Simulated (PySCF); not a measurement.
## Electronic structure of C₇H₁₃NSi₂ in real space

The calculation's input:

```
{"job": {"kind": "nmr", "xc": "PBE0", "basis": "pcSseg-1"}, "charge": 0, "multiplicity": 1}
C     -1.523483    -2.583934     4.124154
C     -1.221619    -1.832227     3.231192
C     -0.884838    -0.979483     2.229354
C     -0.566393    -0.213948     1.341128
Si    -0.199100     0.970887    -0.035164
C      0.932691     0.040322    -1.256870
C      2.230943    -0.440883    -0.620707
C      3.140940    -1.136518    -1.626795
Si    -2.156731     1.671467    -1.037926
N     -3.059423     2.398490     0.238214
H     -1.783118    -3.237388     4.901818
H      0.610770     2.024608     0.611239
H      1.171157     0.693375    -2.100108
H      0.405238    -0.819712    -1.675641
H      2.759569     0.411839    -0.188727
H      1.996709    -1.127345     0.196087
H      2.643465    -2.004285    -2.055929
H      4.059884    -1.469521    -1.148795
H      3.400736    -0.456944    -2.436853
H     -2.874178     0.589609    -1.744374
H     -2.005095     2.756144    -2.014344
H     -3.922965     2.868393     0.018077
H     -3.159913     1.904039     1.109819
```

Run with:

```sh
OMP_NUM_THREADS=1 python probes_run.py task.json out
```

Geometry: GFN2-xTB.

Level of theory: PBE0/pcSseg-1, SCF density, gas phase, non-relativistic (PySCF 2.14.0).

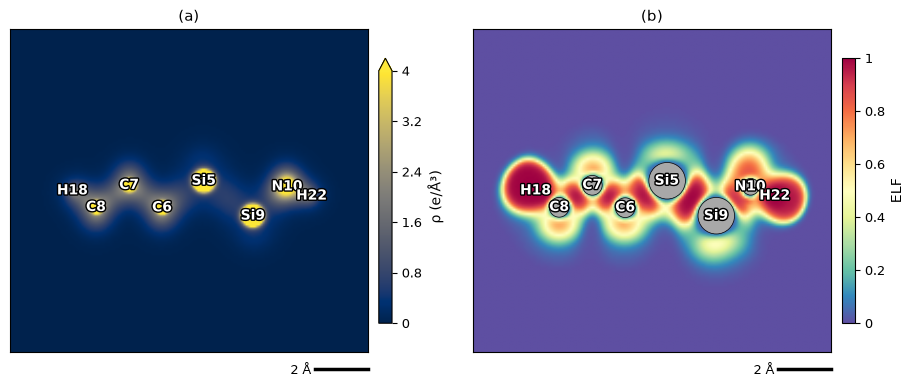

Figure 1. (a) total electron density; (b) electron localisation function on the plane of atoms C6, Si5 and Si9. Grey discs cover the atomic cores in the ELF map.

Read the bonding off the picture.

Answer.
- The section cuts through Si, C, N and H sites.
- Si–N (1.72 Å): the density is about 1.1 e/Å³ at the midpoint; the ELF peaks at about 0.90 between the atoms; a shared but strongly polarised pair.
- Si–Si (2.31 Å): ρ at the midpoint is about 0.69 e/Å³; the ELF peaks at about 1 between the atoms: localised, covalent bonding.
- N–H (1.01 Å): ρ at the midpoint is about 2.8 e/Å³; the ELF climbs to about 1 towards the hydrogen, as it does in any bond to H; an ordinary covalent bond to hydrogen.
- C–Si (1.91 Å): ρ is about 0.91 e/Å³ halfway; the ELF peaks at about 0.95 between the atoms; a covalent bond.

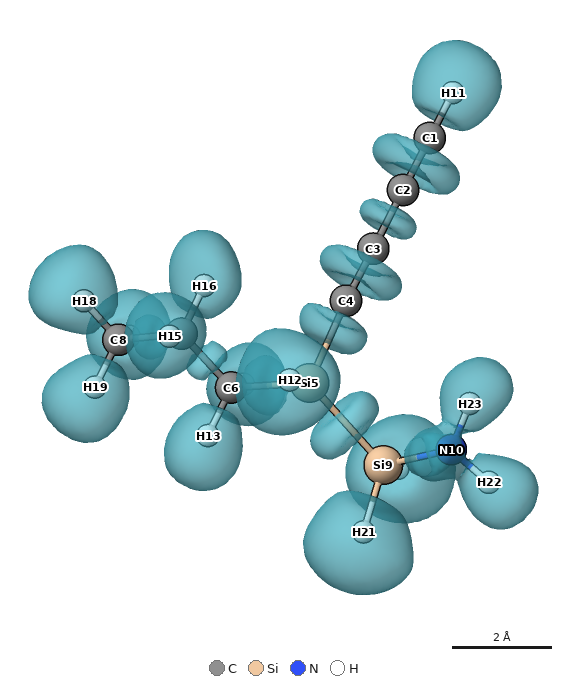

Figure 2. Isosurface of the electron localisation function at 0.8 (cyan), seen at a tilt. Only the valence region is drawn (cores and ρ < 0.01 e/Å³ removed).

What do the ELF domains correspond to?

Answer. At this value the surface marks out five regions between bonded C–C atoms (shared pairs), two regions between bonded C–Si atoms (shared pairs), one region between bonded Si–Si atoms (shared pairs), eleven regions around hydrogen nuclei and one joined region spread over several atoms (H, N), in which their bonds and any lone pairs are merged.


C–C (1.21 Å): the ELF peaks at about 0.85 between the atoms (a short, multiple covalent bond).

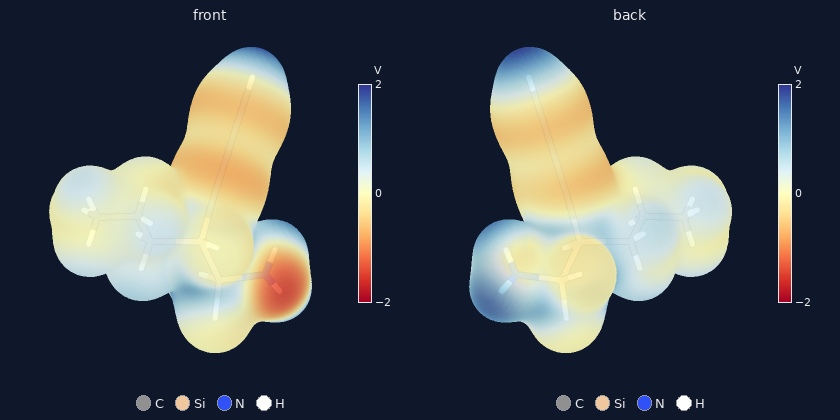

Figure 3. The molecular electrostatic potential painted on the density surface at 0.002 e/bohr³, seen from the front and from behind; the colour scale runs from red (negative) to blue (positive).

Which sites attract a positive test charge, and which a negative one?

Answer. A positive charge is drawn to the negative regions and a negative charge to the positive ones. The most negative region (about −1.4 V) lies over N10, the most positive (about +1.7 V) over H11. N10 is a likely acceptor of a hydrogen bond.

Run time: the PBE0/pcSseg-1 NMR shielding run behind this (23 atoms in its input) took 2.5 min on one thread of Arm Neoverse N1, with a peak memory of 1.2 GiB. The host was shared, so the time is rough.
